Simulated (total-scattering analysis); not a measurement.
# Nearest neighbours in liquid P

64 atoms of liquid P at 900 K were simulated by ab initio molecular dynamics, DFT, LDA, plane waves, PAW, Langevin thermostat, no spin, fixed volume, run in the unnamed code. The density is 1.70 g/cm³, the mean pressure −0.9 GPa. All curves are averages over 1.1 ps. That is long enough for bond lengths and angles, too short for slow changes of the network. How it was made: a classical melt of Si with the elements renamed and the cell rescaled, then run at 1370 K with the same functional and set to 900 K at once.

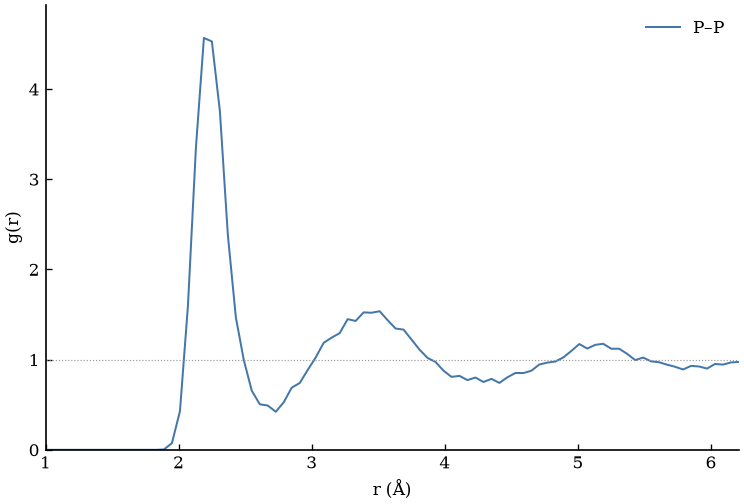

The P–P curve has its first peak at 2.22 Å and its first minimum at 2.70 Å. Counting up to there gives 3.15 P atoms around each P. g(r) doesn't fall to zero there (it stays at 0.49), so the count depends somewhat on where the shell is taken to end.

Cost of the run (unnamed code, dynamics of 724 steps, LDA, P, 64 atoms, k-mesh 1×1×1, cutoff 420 eV): 57 min of wall time on 8 threads of Arm Neoverse V1, shared host.
